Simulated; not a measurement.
**CH$_{7}$GaN$_{2}$: density, localisation and related maps**

```yaml
atoms:
  - { symbol: Ga, position_ang: [-0.5843, 0.1023, -0.3652] }
  - { symbol: N, position_ang: [1.4805, -0.5410, -0.4105] }
  - { symbol: N, position_ang: [-0.6311, -0.2435, -2.0721] }
  - { symbol: H, position_ang: [1.3555, -0.7143, -1.4141] }
  - { symbol: C, position_ang: [-0.9631, 0.6083, 1.4817] }
  - { symbol: H, position_ang: [2.2174, 0.1391, -0.2703] }
  - { symbol: H, position_ang: [1.7445, -1.4010, 0.0545] }
  - { symbol: H, position_ang: [-1.5182, -0.0694, -2.5373] }
  - { symbol: H, position_ang: [-1.9938, 0.9478, 1.5884] }
  - { symbol: H, position_ang: [-0.2985, 1.4152, 1.7977] }
  - { symbol: H, position_ang: [-0.8088, -0.2436, 2.1474] }
```

The product side of a reaction path; geometry: PBE0-D4/def2-TZVP.

Level of theory: RKS PBE0-D4/def2-TZVPP.

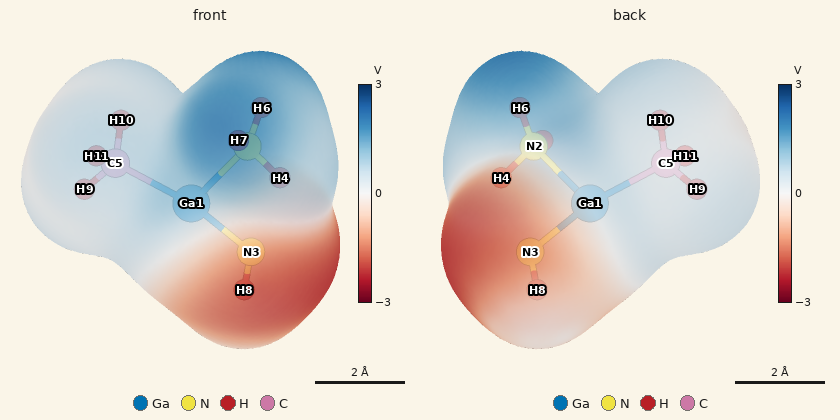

Figure 1. The molecular electrostatic potential painted on the density surface at 0.001 e/bohr³, seen from the front and from behind; red is negative and blue positive.

> Where is the surface potential most negative and most positive?

The most negative region (about −2.1 V) lies over N3, the most positive (about +2.0 V) over H6 and H7. N3 is a likely acceptor of a hydrogen bond.

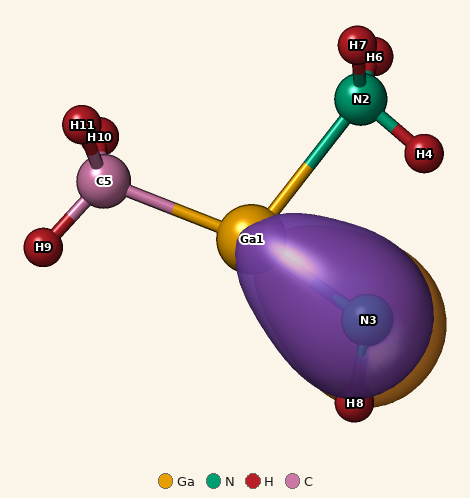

Figure 2. The HOMO at ±0.15 Å⁻³ᐟ² (orange and purple are the two phases), seen across its widest extent.

> Describe this orbital and give its energy.

Its weight (Hirshfeld) is mainly on N3 (about 65 %) and Ga1 (about 25 %). Its energy is −5.39 eV.

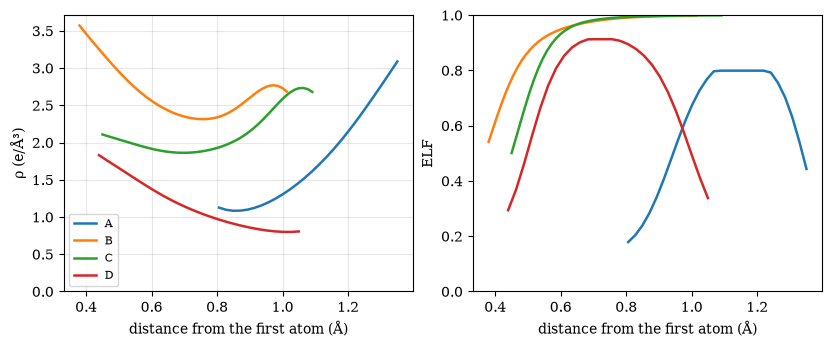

Figure 3. Electron density and electron localisation function along straight lines between neighbouring atoms. The curves leave out the atomic cores.

> Which curve belongs to which contact (C–Ga, C–H, Ga–N and N–H)? The first atom named is at distance zero.

Curve A: Ga–N (1.74 Å): ρ is about 1.1 e/Å³ halfway; the ELF peaks at about 0.80 in the valence shell of N, 0.7 Å from its nucleus, and is about 0.30 at the midpoint. Curve B: N–H (1.01 Å): ρ is about 2.9 e/Å³ halfway; the ELF climbs to about 1 towards the hydrogen, as it does in any bond to H (an ordinary covalent bond to hydrogen). Curve C: C–H (1.09 Å): ρ at the midpoint is about 2 e/Å³; the ELF climbs to about 1 towards the hydrogen (a covalent bond by its length). Curve D: C–Ga (1.95 Å): ρ at the midpoint is about 0.81 e/Å³; the ELF peaks at about 0.90 in the valence shell of C, 0.7 Å from its nucleus, and is about 0.60 at the midpoint.

Cost: a run of the PBE0-D4/def2-TZVPP calculation behind this (11 atoms in its input) needed 2.5 s of wall time on 4 threads of Arm Neoverse V2. Launch command: `dft run in.yaml --threads 4 --pin off --events-out ev --progress --plain --max-ram 9574MiB`. The host was shared, and the program was a development build.
